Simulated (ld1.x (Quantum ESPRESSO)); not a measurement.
# Pseudopotential generation for Lu: ultrasoft, PBE

Aim: build the potential from the settings below, then test how well it stands in for the atom: other configurations, scattering, ghost states and the plane-wave cutoff that it needs.

The numbers are computed with ld1.x (Quantum ESPRESSO) 7.5 (PBE, scalar-relativistic, spin-unpolarised reference atom).

**1. Starting point**

The settings as typed:

```
element                 : lutetium (Lu, Z = 71)
type                    : ultrasoft
frozen core             : [Kr] 4d10
valence charge          : 25
reference configuration : 4f14 5s2 5p6 5d1 6s2 6p0
partial waves           : 5s (bound): rcut 1.70, rcutus 2.00 bohr; 6s (bound): rcut 1.70, rcutus 2.00 bohr; 5p (bound): rcut 1.90, rcutus 2.40 bohr; 6p (bound, empty): rcut 1.90, rcutus 2.40 bohr; 5d (bound): rcut 2.80, rcutus 3.00 bohr; 5d channel at 0.35 Ry: rcut 2.80, rcutus 3.00 bohr; 4f (bound): rcut 0.75, rcutus 0.95 bohr; 4f channel at 3.85 Ry: rcut 0.75, rcutus 0.95 bohr
local potential         : all-electron potential smoothed inside 1.05 bohr (lloc = -1)
core correction         : not asked for
augmentation charge     : PSQ, inside the norm-conserving radii
```

**2. Generation**

Lu.in

```
 &input
   title='Lu', zed=71., rel=1, dft='PBE', iswitch=3,
   config='[Xe] 4f14 5d1 6s2 6p0',
   nld=4, rlderiv=3.25, eminld=-6.0, emaxld=5.0, deld=0.02
 /
 &inputp
   pseudotype=3, tm=.true., lloc=-1, rcloc=1.05,
   nlcc=.false.,
   which_augfun='PSQ', rmatch_augfun_nc=.true.,
   file_pseudopw='Lu.UPF', file_wfcaegen='ae.wfc', file_wfcncgen='nc.wfc', file_beta='beta', file_chi='chi', file_wfcusgen='us.wfc'
 /
8
5S  1  0   2.00   0.00  1.70  2.00  0.0
6S  2  0   2.00   0.00  1.70  2.00  0.0
5P  2  1   6.00   0.00  1.90  2.40  0.0
6P  3  1   0.00   0.00  1.90  2.40  0.0
5D  3  2   1.00   0.00  2.80  3.00  0.0
5D  3  2   0.00   0.35  2.80  3.00  0.0
4F  4  3  14.00   0.00  0.75  0.95  0.0
4F  4  3   0.00   3.85  0.75  0.95  0.0
 &test
   configts(1)='4f14 5s2 5p6 5d1 6s2 6p0'
 /
```

The run is started by

```console
$ ld1.x < Lu.in > Lu.out
```

Output in Lu.out (without the banner and most projector matrices):

```text
     Program LD1 v.7.5
     --------------------------- All-electron run ----------------------------

     Lu
     scalar relativistic calculation

     atomic number is 71.00
     dft =PBE   lsd =0 sic =0 latt =0  beta=0.20 tr2=1.0E-14
     Exchange-correlation= PBE
                           (   1   4   3   4   0   0   0)
     mesh =1271 r(mesh) = 100.71756 a.u. xmin = -7.00 dx = 0.01250
     1 Ry =  13.60569312 eV, c = 137.03599908

     n l     nl                  e(Ry)          e(Ha)          e(eV)
     1 0     1S 1( 2.00)     -4648.5360     -2324.2680    -63246.5547
     2 0     2S 1( 2.00)      -791.2845      -395.6422    -10765.9736
     2 1     2P 1( 6.00)      -696.0548      -348.0274     -9470.3078
     3 0     3S 1( 2.00)      -179.3236       -89.6618     -2439.8215
     3 1     3P 1( 6.00)      -150.7516       -75.3758     -2051.0794
     4 0     4S 1( 2.00)       -35.6988       -17.8494      -485.7065
     4 1     4P 1( 6.00)       -26.3256       -13.1628      -358.1779
     3 2     3D 1(10.00)      -116.4756       -58.2378     -1584.7315
     5 0     5S 1( 2.00)        -4.4877        -2.2439       -61.0585
     5 1     5P 1( 6.00)        -2.3270        -1.1635       -31.6611
     4 2     4D 1(10.00)       -14.1055        -7.0527      -191.9148
     4 3     4F 1(14.00)        -0.7073        -0.3537        -9.6238
     5 2     5D 1( 1.00)        -0.1286        -0.0643        -1.7493
     6 0     6S 1( 2.00)        -0.3424        -0.1712        -4.6591
     6 1     6P 1( 0.00)        -0.0988        -0.0494        -1.3448

     final scf error:  8.3E-15 reached in  37 iterations

     Etot =  -29126.697660 Ry,  -14563.348830 Ha, -396288.910042 eV

     Ekin =   31830.985536 Ry,   15915.492768 Ha,  433082.621009 eV
     Encl =  -71781.075823 Ry,  -35890.537911 Ha, -976631.289685 eV
     Eh   =   11423.681959 Ry,    5711.840979 Ha,  155427.111063 eV
     Exc  =    -600.289331 Ry,    -300.144666 Ha,   -8167.352428 eV

     normalization and overlap integrals

     s(1S/1S) =  1.000000  <r> =   0.0193  <r2> =    0.0005  r(max) =   0.0121
     s(2S/2S) =  1.000000  <r> =   0.0818  <r2> =    0.0079  r(max) =   0.0689
     s(2P/2P) =  1.000000  <r> =   0.0729  <r2> =    0.0065  r(max) =   0.0564
     s(3S/3S) =  1.000000  <r> =   0.2126  <r2> =    0.0517  r(max) =   0.1969
     s(3P/3P) =  1.000000  <r> =   0.2123  <r2> =    0.0523  r(max) =   0.1920
     s(4S/4S) =  1.000000  <r> =   0.4779  <r2> =    0.2579  r(max) =   0.4437
     s(4P/4P) =  1.000000  <r> =   0.5078  <r2> =    0.2935  r(max) =   0.4664
     s(3D/3D) =  1.000000  <r> =   0.1925  <r2> =    0.0434  r(max) =   0.1572
     s(5S/5S) =  1.000000  <r> =   1.1711  <r2> =    1.5453  r(max) =   1.0380
     s(5P/5P) =  1.000000  <r> =   1.3946  <r2> =    2.2180  r(max) =   1.1910
     s(4D/4D) =  1.000000  <r> =   0.5475  <r2> =    0.3481  r(max) =   0.4782
     s(4F/4F) =  1.000000  <r> =   0.7246  <r2> =    0.7011  r(max) =   0.4664
     s(5D/5D) =  1.000000  <r> =   2.9304  <r2> =   11.0633  r(max) =   1.8447
     s(6S/6S) =  1.000000  <r> =   3.6444  <r2> =   15.1664  r(max) =   3.0797
     s(6P/6P) =  1.000000  <r> =   5.3952  <r2> =   33.9240  r(max) =   4.2623

     ------------------------ End of All-electron run ------------------------

     --------------------- Generating US pseudopotential ---------------------

      Generating local potential from pseudized AE potential:
      Matching radius rcloc =   1.0500

      Local pseudo, rcloc= 1.038 Estimated cut-off energy=    23.04 Ry
      Wfc-us  5S rcutus= 1.988  Estimated cut-off energy=    14.12 Ry
      Wfc-us  6S rcutus= 1.988  Estimated cut-off energy=    28.64 Ry
      Wfc-us  5P rcutus= 2.429  Estimated cut-off energy=    14.67 Ry
      Wfc-us  6P rcutus= 2.429  Estimated cut-off energy=    27.47 Ry
      Wfc-us  5D rcutus= 2.966  Estimated cut-off energy=    12.96 Ry
      Wfc-us  5D rcutus= 2.966  Estimated cut-off energy=    16.79 Ry
      Wfc-us  4F rcutus= 0.939  Estimated cut-off energy=   178.93 Ry
      Wfc-us  4F rcutus= 0.939  Estimated cut-off energy=   273.81 Ry

     Q pseudized with Bessel functions
     Expected ecutrho=    1250.0913 due to l1=  3   l2=  3

     ------------------- End of pseudopotential generation -------------------

     [... the all-electron block is printed once more ...]


     Computing logarithmic derivative in   3.25792
     Computing logarithmic derivative in   3.25792
     Computing the partial wave expansion
     R is outside the sphere for l=    0 j= 0.00
     R is outside the sphere for l=    0 j= 0.00
     R is outside the sphere for l=    1 j= 0.00
     R is outside the sphere for l=    1 j= 0.00
     R is outside the sphere for l=    2 j= 0.00
     R is outside the sphere for l=    2 j= 0.00
     R is outside the sphere for l=    3 j= 0.00
     R is outside the sphere for l=    3 j= 0.00

     ---------------------- Testing the pseudopotential ----------------------

     Lu
     scalar relativistic calculation

     atomic number is 71.00   valence charge is 25.00
     dft =PBE   lsd =0 sic =0 latt =0  beta=0.20 tr2=1.0E-14
     mesh =1271 r(mesh) = 100.71756 xmin = -7.00 dx = 0.01250

     n l     nl             e AE (Ry)        e PS (Ry)    De AE-PS (Ry)
     4 3     4F   1(14.00)       -0.70733       -0.70732       -0.00002
     1 0     5S   1( 2.00)       -4.48772       -4.48770       -0.00002
     2 1     5P   1( 6.00)       -2.32704       -2.32703       -0.00002
     3 2     5D   1( 1.00)       -0.12857       -0.12856       -0.00001
     2 0     6S   1( 2.00)       -0.34244       -0.34243       -0.00000
     3 1     6P   1( 0.00)       -0.09884       -0.09884       -0.00000

     eps = 2.8E-15  iter =  8

     Etot =  -29126.697660 Ry,  -14563.348830 Ha, -396288.910042 eV
     Etotps =  -549.371523 Ry,    -274.685761 Ha,   -7474.580349 eV

     Ekin =     237.298005 Ry,     118.649003 Ha,    3228.603838 eV
     Encl =   -1456.601330 Ry,    -728.300665 Ha,  -19818.070694 eV
     Ehrt =     530.277707 Ry,     265.138853 Ha,    7214.795750 eV
     Ecxc =     -47.335769 Ry,     -23.667885 Ha,    -644.035950 eV
     Epseu=     186.989864 Ry,      93.494932 Ha,    2544.126706 eV

     ---------------------- End of pseudopotential test ----------------------
```

Wall time 2.6 s (1 thread of Neoverse-V2, shared host). This counts the later configuration tests of the new file too.

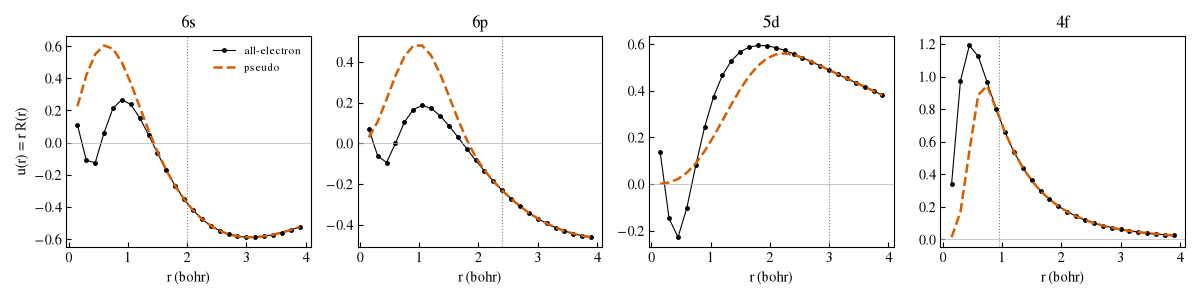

All-electron and pseudo partial waves (6s, 6p, 5d, 4f), with the matching radii dotted. The curves join 26 sampled radii, too few to resolve the innermost nodes.

(Part 1 of 2 ends here.)
